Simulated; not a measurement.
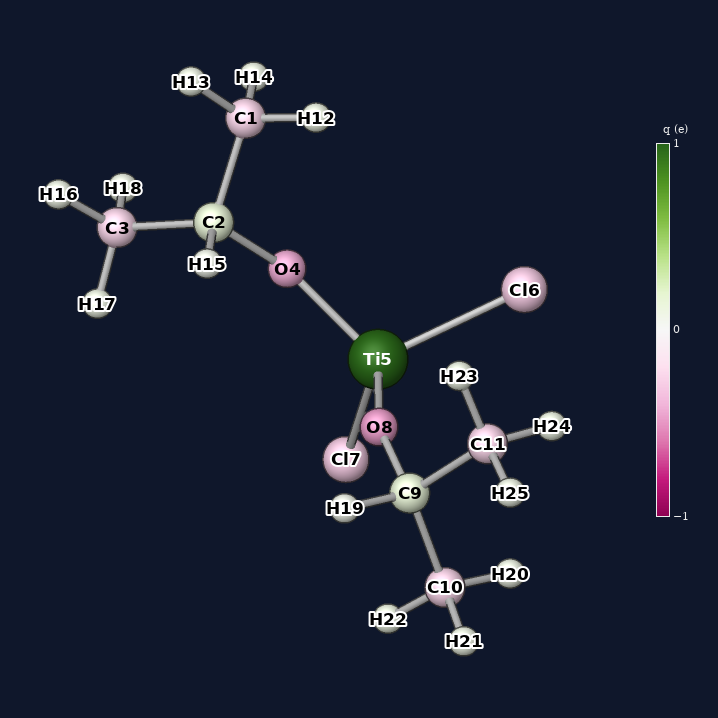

Atoms are coloured by their Mulliken charges. The species is neutral and a spin singlet. The geometry was computed by an optimisation with PBE0-D4/def2-TZVP. No frequency run is at hand to confirm it as a minimum. Method: RKS B3LYP-D4/def2-TZVPP.

Which atom carries the highest charge (most positive or least negative)?

Ti5 (0.97 e).

And the lowest?

O8 (−0.47 e).

Give the Mulliken charges atom by atom.

```csv
atom,value (e)
C1,−0.24
C2,0.15
C3,−0.24
O4,−0.43
Ti5,0.97
Cl6,−0.29
Cl7,−0.28
O8,−0.47
C9,0.15
C10,−0.25
C11,−0.24
H12,0.09
H13,0.08
H14,0.08
H15,0.06
H16,0.08
H17,0.09
H18,0.08
H19,0.06
H20,0.09
H21,0.08
H22,0.10
H23,0.09
H24,0.09
H25,0.08
```

Mulliken values depend strongly on the basis set and can even reverse the polarity of a bond.

Run time: the B3LYP-D4/def2-TZVPP single point behind this (25 atoms in its input) took 11 s of wall time on one NVIDIA H100 GPU, with 11 threads of AMD EPYC 7R13. The host was shared, and the program was a development build.
